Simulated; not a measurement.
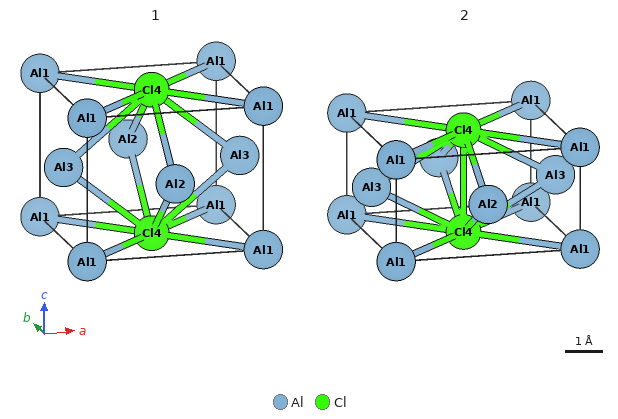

Two geometries of a crystal of Al3Cl (a generated structure, set up in P4/mmm) (coarse preliminary run), drawn at one scale. One is the start of a relaxation, the other its converged end. A ball-and-stick model of the cell of the calculation, seen slightly off an axis.

All numbers below come from an electronic-structure code, DFT PBE, scalar-relativistic, plane waves, PAW. Settings: plane-wave cutoff 420 eV; k-point mesh 4 × 4 × 4; occupations gaussian; smearing width 0.1 eV; no spin polarisation; cell and atoms relaxed; force threshold 0.04 eV/Å; at most 70 steps.

**Which geometry has the lower energy?**

Structure 2 is the relaxed one. Over 8 accepted moves (10 points after the start) the energy falls by 302 meV per atom. All forces vanish by symmetry, so only the cell relaxes. The pressure goes from −5.23 to 0.00 GPa. The line search rejected the trial step at point 7 of the run, counted from 0. The SCF was repeated once at an unchanged geometry on a basis and grid sized afresh for the cell, which shifted the energy by 0.1 meV per atom at most. The atoms keep their places relative to the cell (all moves are under 0.005 Å). Cell: a = b 4.949 → 5.167 Å (+4.4 %), c 4.025 → 2.855 Å (−29.1 %). Volume −22.7 %. Among the contacts that change: Cl4–Cl4 4.025 → 2.855 Å, Al2–Cl4 3.190 → 2.952 Å, Al1–Cl4 3.500 → 3.654 Å. The space group stays P4/mmm (No. 123). Cost: 15 s on 1 thread of Arm Neoverse V2, on a shared host, peak memory 0.32 GiB.

Limits of the set-up: the k-point mesh may be coarse for a cell with partly filled bands.
